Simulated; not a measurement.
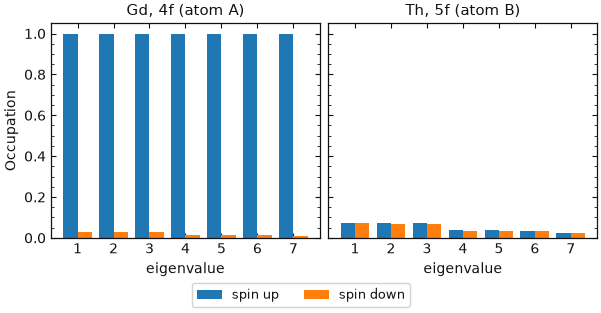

Eigenvalues of the local occupation matrix of the f shell, one panel for each unlike atom (Löwdin-orthogonalised atomic projectors).

Calculation on GdThN2, space group R-3m (No. 166), 4 atoms in the cell, GdThN2 type.

Method: DFT PBEsol, scalar-relativistic, plane waves, PAW, spin-polarised, 10×10×10 k mesh, 420 eV cutoff.

What configuration do these occupations show?

Counting eigenvalues over 0.6 as filled, Gd (atom A) has 7 filled f states (f⁷), 7 up and 0 down; the eigenvalues sum to 7.1; Th (atom B) has 0 filled f states (f⁰), 0 up and 0 down; the eigenvalues sum to 0.7. The small eigenvalues come from mixing with neighbours' orbitals.

Spin-orbit coupling is left out, which matters for Th and Gd. Open shells can settle in several states, and this one need not be the lowest.

A run of the calculation behind this (4 atoms in its input, 2 SCF iterations) needed 35 s on 4 threads (processor not recorded). The program was a development build.
